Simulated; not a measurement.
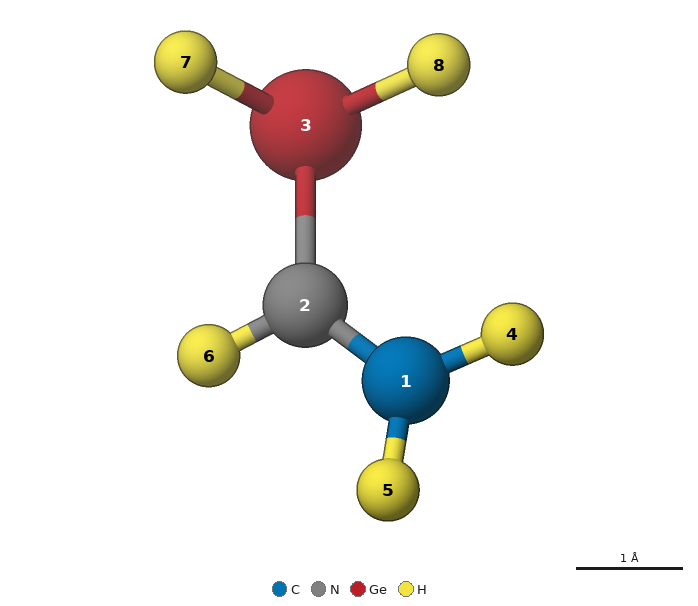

Numbered structure. Computed geometry: PBE-D4/def2-SVP optimisation. No frequency run is at hand to confirm it as a minimum.

How are the neighbours of atom 3 arranged?

Answer. Ge3 has 3 neighbours (N2 at 2.02, H7 at 1.60, H8 at 1.60 Å); the arrangement is trigonal pyramidal.

What is the geometry at N2?

Answer. N2 has 3 neighbours (C1 at 1.30, Ge3 at 2.02, H6 at 1.03 Å); the arrangement is trigonal planar.

Describe the coordination of atom 1.

Answer. C1 has 3 neighbours (N2 at 1.30, H4 at 1.10, H5 at 1.10 Å); the arrangement is trigonal planar.

Time and hardware: the run behind this (8 atoms in its input) took 24 s of wall time on 2 threads of Arm Neoverse V1. The host was shared, so the time is rough. The program was a development build.
